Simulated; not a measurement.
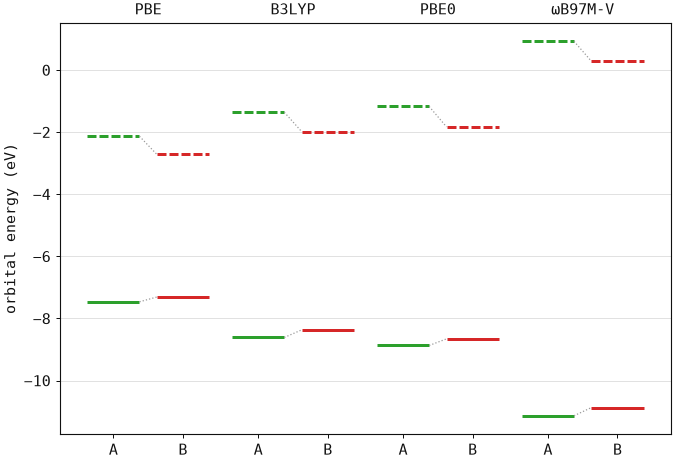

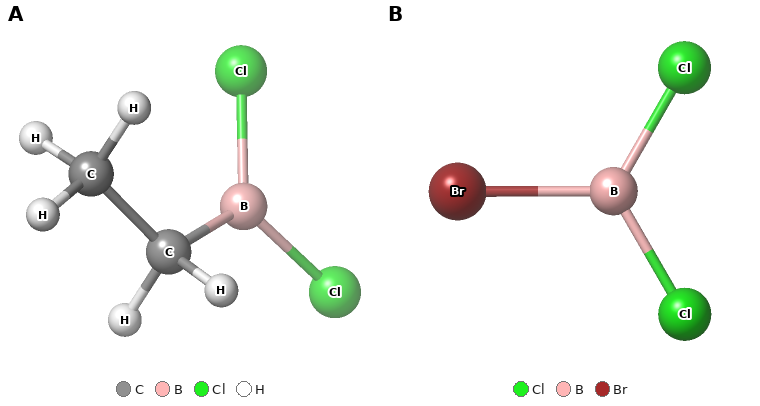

One change: A, C₂H₅BCl₂ (SMILES CCB(Cl)Cl), becomes B, BBrCl₂ (SMILES ClB(Cl)Br). C₂H₅ on B is replaced by Br. HOMO (solid) and LUMO (dashed) computed in def2-TZVPP at PBE0-D4/def2-TZVP geometries, both minima by their frequencies, gas phase. Empty levels above zero depend strongly on the basis.

> What does the change do to HOMO and LUMO?

PBE: the HOMO rises by 0.15 eV, the LUMO falls by 0.58 eV, and the separation goes from 5.33 to 4.59 eV. B3LYP: the HOMO rises by 0.25 eV, the LUMO falls by 0.63 eV, and the separation goes from 7.26 to 6.38 eV. PBE0: the HOMO rises by 0.21 eV, the LUMO falls by 0.66 eV, and the separation goes from 7.70 to 6.83 eV. ωB97M-V: the HOMO rises by 0.26 eV, the LUMO falls by 0.64 eV, and the separation goes from 12.06 to 11.15 eV.

> Do the functionals agree on the effect?

They agree on the direction for both levels; the HOMO shift lies between 0.15 and 0.26 eV and the LUMO shift between −0.66 and −0.58 eV, while the separations themselves differ by up to 6.7 eV between functionals.

Known limits of this run: one conformer of each flexible molecule.
